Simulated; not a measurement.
# Au(111) / 4.5 Å / 5 layers Re(0001) / 4.5 Å / Au(111): current against voltage, part 2 of 2

Aim: the current through Au(111) / 4.5 Å / 5 layers Re(0001) / 4.5 Å / Au(111) against voltage, with the density solved under bias.

unnamed code; plane-wave DFT, PBE, PAW files; density and current solved under bias between two reservoirs (Landauer), atoms on ideal sites; PAW set soft_1.

So far. Step 2 (With a voltage probe of 25 meV): The biased cycles converged, and the potential of a lead differs from one period to the next by at most 50 meV, more than the few hundredths of an eV wanted.

### Step 3. Coherent transport alone

The probe is taken away, which leaves coherent transport: elastic scattering and the film's resonances stay, the loss of phase and energy in the film goes, and states bound in the film are filled by rule, by the side they lie on.

Contents of input.yaml:

```yaml
crystal:
  lattice:
    - [2.8837582304, 0.0, 0.0]
    - [-1.4418791152, 2.4974078859, 0.0]
    - [0.0, 0.0, 78.2638265487]
  atoms:
    - { symbol: Au, position: [0.0, 0.0, 0.089441065] }
    - { symbol: Au, position: [0.3333333333, 0.6666666667, 0.1195262121] }
    - { symbol: Au, position: [0.6666666667, 0.3333333333, 0.1496113593] }
    - { symbol: Au, position: [0.0, 0.0, 0.1796965064] }
    - { symbol: Au, position: [0.3333333333, 0.6666666667, 0.2097816535] }
    - { symbol: Au, position: [0.6666666667, 0.3333333333, 0.2398668006] }
    - { symbol: Au, position: [0.0, 0.0, 0.2699519477] }
    - { symbol: Au, position: [0.3333333333, 0.6666666667, 0.3000370948] }
    - { symbol: Au, position: [0.6666666667, 0.3333333333, 0.3301222419] }
    - { symbol: Au, position: [0.0, 0.0, 0.360207389] }
    - { symbol: Au, position: [0.3333333333, 0.6666666667, 0.3902925362] }
    - { symbol: Re, position: [0.6666666667, 0.3333333333, 0.4477903637] }
    - { symbol: Re, position: [0.3333333333, 0.6666666667, 0.4738951818] }
    - { symbol: Re, position: [0.6666666667, 0.3333333333, 0.5] }
    - { symbol: Re, position: [0.3333333333, 0.6666666667, 0.5261048182] }
    - { symbol: Re, position: [0.6666666667, 0.3333333333, 0.5522096363] }
    - { symbol: Au, position: [0.0, 0.0, 0.6097074638] }
    - { symbol: Au, position: [0.3333333333, 0.6666666667, 0.639792611] }
    - { symbol: Au, position: [0.6666666667, 0.3333333333, 0.6698777581] }
    - { symbol: Au, position: [0.0, 0.0, 0.6999629052] }
    - { symbol: Au, position: [0.3333333333, 0.6666666667, 0.7300480523] }
    - { symbol: Au, position: [0.6666666667, 0.3333333333, 0.7601331994] }
    - { symbol: Au, position: [0.0, 0.0, 0.7902183465] }
    - { symbol: Au, position: [0.3333333333, 0.6666666667, 0.8203034936] }
    - { symbol: Au, position: [0.6666666667, 0.3333333333, 0.8503886407] }
    - { symbol: Au, position: [0.0, 0.0, 0.8804737879] }
    - { symbol: Au, position: [0.3333333333, 0.6666666667, 0.910558935] }
kpoints:
  mp_grid: { grid: [8, 8, 1] }
hamiltonian:
  xc: pbe
  pseudopotentials: { kind: paw, paw: { folder: soft_1 } }
scf:
  occupations: { method: fermi_dirac, width: 0.1 }
  max_iter: 80
output:
  current_voltage:
    leads: [[4, 5], [20, 21]]
    bias: [0.5]
    kmesh: [14, 14]
    de: 0.036
    electrode_ends: [10, 16]
  write_potential: true
  write_density: true
  volumetric_format: npy
```

Run with:

```console
dft run input.yaml --threads 4 --pin off --max-ram 15360MiB --backend cpu --events-out ev --progress --plain --runs-dir out
```

Numbers of over 12 decimals in the logs are rounded to 6 here.

Log:

```text
[...]
Crystal: 27 atoms, lattice volume = 563.650 Å³
Basis set: ecut = 420 eV, 10989 PW (Γ)
Bands: 296, of which v1, the nominal top of the filled ones, is band 247 counted from 1 (246 counted from 0)
Symmetry: 6 space group operations
[...]
k-points: 10 of 64 (time reversal used)
[...]
SCF iter   1: F=—  HF=-343689.786935 eV  |F-HF|=—  |Δ(HF+E_count)|=         —  Δρ=8.71e-2  dr2=5.06e3  ethr=3.10e-3  ⟨swp⟩=6.2  Hψ=11125  notcnv=0  defer=117
[...]
SCF iter  12: F=-343668.065086 eV  HF=-343668.065086 eV  |F-HF|=4.81e-8  |Δ(HF+E_count)|=   3.85e-8  Δρ=2.93e-6  dr2=8.08e-8  ethr=2.03e-11  ⟨swp⟩=13.2  Hψ=14950  notcnv=0
SCF 1 converged in 12 iterations: F = -343668.065086 eV  dr2 = 8.08e-8
[...]
bias +0 V, iteration  1: dr2 2.08e-1 eV, mean Fermi level 15.8101 eV
bias +0 V, iteration  2: dr2 4.16e-3 eV, mean Fermi level 15.8057 eV
bias +0 V, iteration  3: dr2 7.85e-4 eV, mean Fermi level 15.8119 eV
bias +0 V, iteration  4: dr2 1.40e-5 eV, mean Fermi level 15.8102 eV
bias +0 V, iteration  5: dr2 1.23e-6 eV, mean Fermi level 15.8107 eV
bias +0 V, iteration  6: dr2 1.53e-7 eV, mean Fermi level 15.8108 eV
bias +0 V, iteration  7: dr2 2.96e-8 eV, mean Fermi level 15.8109 eV
bias +0.5 V, iteration  1: dr2 1.50e2 eV, mean Fermi level 15.8536 eV
bias +0.5 V, iteration  2: dr2 1.87e1 eV, mean Fermi level 15.8303 eV
bias +0.5 V, iteration  3: dr2 8.41e-1 eV, mean Fermi level 15.8338 eV
bias +0.5 V, iteration  4: dr2 9.57e-3 eV, mean Fermi level 15.8266 eV
bias +0.5 V, iteration  5: dr2 1.33e-3 eV, mean Fermi level 15.8262 eV
bias +0.5 V, iteration  6: dr2 5.80e-5 eV, mean Fermi level 15.8259 eV
bias +0.5 V, iteration  7: dr2 1.53e-5 eV, mean Fermi level 15.8259 eV
bias +0.5 V, iteration  8: dr2 6.63e-6 eV, mean Fermi level 15.8259 eV
bias +0.5 V, iteration  9: dr2 2.25e-7 eV, mean Fermi level 15.8259 eV
bias +0.5 V, iteration 10: dr2 1.34e-8 eV, mean Fermi level 15.8259 eV
transmission: 125 of 1248 steps passed
transmission: 250 of 1248 steps passed
[...]
transmission: 1272 of 1272 steps passed
[...]
SCF converged after 12 iterations
Free energy (F): -343668.065086 eV
[...]
Internal energy: -343667.544556 eV  (E = F + TS)
E sigma→0 (E₀):  -343667.804821 eV
Entropy (-TS):   -0.520530 eV (-19.279 meV/atom)
Fermi energy:    15.803686 eV
[...]
--- Band table (eV; the first three rows and the last of 10) ---
  k-point 0: bands = [... 243 lower, 13.8203, 13.8203, 13.9050, 13.9343, 14.0740, 14.0740, 14.2337, 14.3568, ... 45 higher]
  k-point 1: bands = [... 243 lower, 14.0220, 14.0609, 14.2488, 14.4144, 14.5055, 14.5171, 14.5438, 14.6562, ... 45 higher]
  k-point 2: bands = [... 243 lower, 14.3883, 14.4054, 14.4572, 14.7357, 15.0347, 15.1047, 15.1577, 15.2372, ... 45 higher]
  k-point 9: bands = [... 243 lower, 17.9220, 17.9223, 18.0266, 18.0548, 18.1682, 18.1684, 18.2440, 18.2457, ... 45 higher]
--- Current–voltage curve ---
[...]
electrodes : end at 30.55 and 47.72 Å
  density    : 317 bands, filled at a thermal energy of 1.000e-1 eV; current at 300 K
[...]
At 0 V the conductance is 3.5768e-6 S, 4.9664e13 S/m².
  At 0.5 V, more electrons lie in bound states, which couple to no lead and are filled by their side, than have moved since 0 V: before a thin film that holds them the field can be low. See output.current_voltage.electrode_ends.
```

Run time: 8.5 min. Hardware: 4 threads of Arm Neoverse V1, shared host; peak memory 4 GiB; 32 min of CPU time.

Numbers from this step:

- conductance at 0 V: 4.97e13 S/m²
- conductance at 0 V per cell: 0.04616 G₀
- current at 0.5 V: 2.76e-6 A
- voltage drop at 0.5 V: 0.4666 V
- I/V at the lowest positive bias, per cell: 0.07112 G₀

Cell area 7.202 Å². Table of current through one cell, I by bias:

| bias (V) | current through one cell, I (μA) |
| --- | --- |
| 0.000 | 0 |
| 0.500 | 2.76 |

Curves for up to five of the biases; the window between the two Fermi levels is ±V/2. Table of transmission per spin, zone mean by energy, zero at the mean Fermi level; read off at these points:

| energy (eV) | 0 V | 0.5 V |
| --- | --- | --- |
| -0.540 | - | 0.0612 |
| -0.468 | - | 0.111 |
| -0.396 | - | 0.0378 |
| -0.360 | - | 0.0338 |
| -0.288 | 0.0614 | 0.0338 |
| -0.216 | 0.0587 | 0.0299 |
| -0.144 | 0.0242 | 0.0265 |
| -0.108 | 0.0467 | 0.0481 |
| -0.036 | 0.0306 | 0.0437 |
| 0.000 | 0.0536 | 0.148 |
| 0.036 | 0.0400 | 0.0881 |
| 0.108 | 0.0835 | 0.0963 |
| 0.144 | 0.0971 | 0.0886 |
| 0.216 | 0.113 | 0.0868 |
| 0.288 | 0.138 | 0.0992 |
| 0.360 | - | 0.135 |
| 0.396 | - | 0.140 |
| 0.468 | - | 0.127 |
| 0.540 | - | 0.104 |

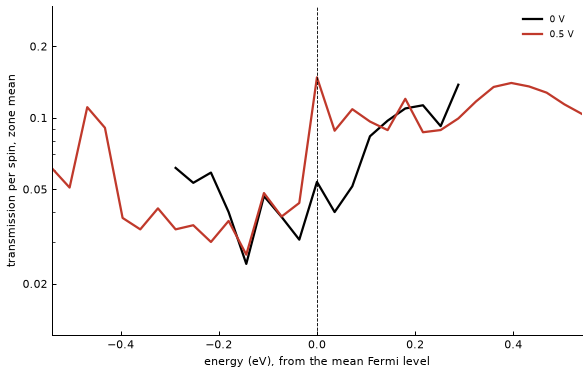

Transmission per spin, zone mean, plotted against energy.

The open channels of the leads at 0 V, zone mean by energy, zero at the Fermi level:

| energy (eV) | channels left | channels right |
| --- | --- | --- |
| -0.288 | 0.781 | 0.781 |
| -0.252 | 0.842 | 0.842 |
| -0.216 | 0.842 | 0.842 |
| -0.180 | 0.842 | 0.842 |
| -0.144 | 0.811 | 0.811 |
| -0.108 | 0.811 | 0.811 |
| -0.072 | 0.811 | 0.811 |
| -0.036 | 0.811 | 0.811 |
| 0.000 | 0.811 | 0.811 |
| 0.036 | 0.811 | 0.811 |
| 0.072 | 0.811 | 0.811 |
| 0.108 | 0.811 | 0.811 |
| 0.144 | 0.811 | 0.811 |
| 0.180 | 0.811 | 0.811 |
| 0.216 | 0.811 | 0.811 |
| 0.252 | 0.811 | 0.811 |
| 0.288 | 0.811 | 0.811 |

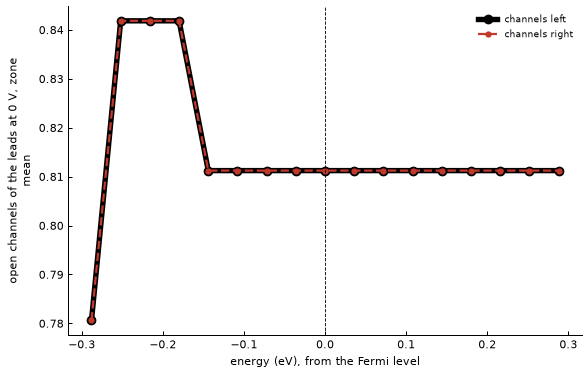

Open channels of the leads at 0 V, zone mean, plotted against energy.

Table of Hartree potential energy less that at 0 V, planar mean, 0.5 V by z:

| z (Å) | Hartree potential energy less that at 0 V, planar mean, 0.5 V (eV) |
| --- | --- |
| 0 | 0.0137 |
| 5 | 0.234 |
| 10 | 0.262 |
| 15 | 0.254 |
| 20 | 0.247 |
| 25 | 0.248 |
| 30 | 0.243 |
| 35 | -0.108 |
| 40 | -0.0802 |
| 45 | -0.0754 |
| 50 | -0.228 |
| 55 | -0.221 |
| 60 | -0.221 |
| 65 | -0.228 |
| 70 | -0.231 |
| 75 | -0.133 |

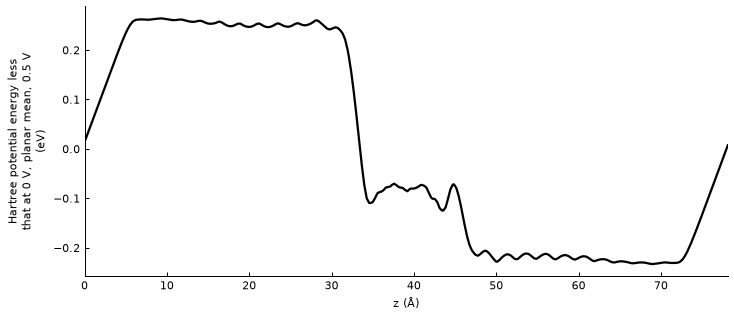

Hartree potential energy less that at 0 V, planar mean, 0.5 V against z.

The conductance at 0 V is 5.0e13 S/m², 11 % under the 5.6e13 S/m² of the last finished run.

### Step 4. Results

```
conductance at 0 V, with the probe       : 5.6e13 S/m²
current density at 0.5 V, with the probe : 3.41e13 A/m²
voltage drop at 0.5 V, with the probe    : 0.467 V
```

**Reading.** With the voltage probe the junction passes 3.4e13 A/m² at 0.5 V and has a conductance of 5.6e13 S/m² at 0 V. With 0.052 G0 per surface cell the junction lies between tunnelling and contact. 93.4 % of the bias falls between the cuts in the two leads at 0.5 V, the rest at the reservoirs. The leads' potential fails to repeat by up to 50 meV, more than the few hundredths of an eV wanted. On every other k-point the current with the probe differs by up to 3.7 % (at 0.5 V), a sign, though no proof, that the mesh serves. On every other k-point the current without the probe differs by up to 1.3 % (at 0.5 V), a sign, though no proof, that the mesh serves. With the voltage probe the current at 0.5 V is 0.892 times that of coherent transport alone; a probe lets electrons enter the film and leave at another wavevector and energy, and it also changes the film's filling under bias. Spin-orbit coupling is left out, which matters for Au and Re. Re(0001) is stretched by 4.5 % in plane to fit Au(111), at its own atomic volume.

[Logs are printed without paths, hosts, clocks, repeated set-up lines and the standing remarks that a program may print on its own settings, such as how far it seeks lower states.]

[Hosts, paths, dates, database ids (printed as entryN), source tags and the programs' standing remarks are cut or masked in the printed files.]
